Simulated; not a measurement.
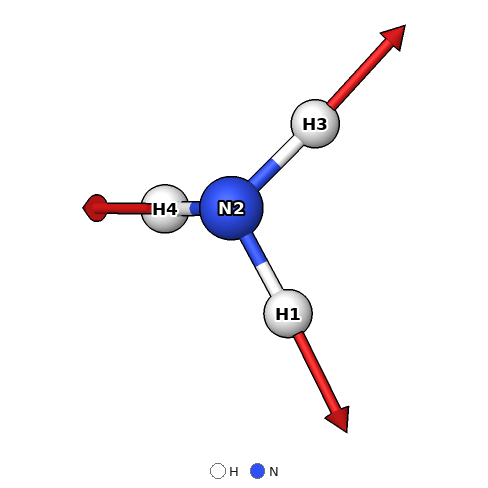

The arrows show one normal mode. Harmonic vibrations computed with RKS PBE0-D4/def2-TZVP at a stationary point of the same level.

Describe the motion.

Answer. Mostly in-phase stretching of 3 N–H bonds.

At what wavenumber does it lie?

Answer. 3502 cm⁻¹; it is mode 4 of 6 counted from the lowest.

Run time: the PBE0-D4/def2-TZVP vibrational analysis behind this (4 atoms in its input) took 1.5 s of wall time on 4 threads of AMD EPYC 7R13. The host was shared, so the time is rough. The program was a development build.
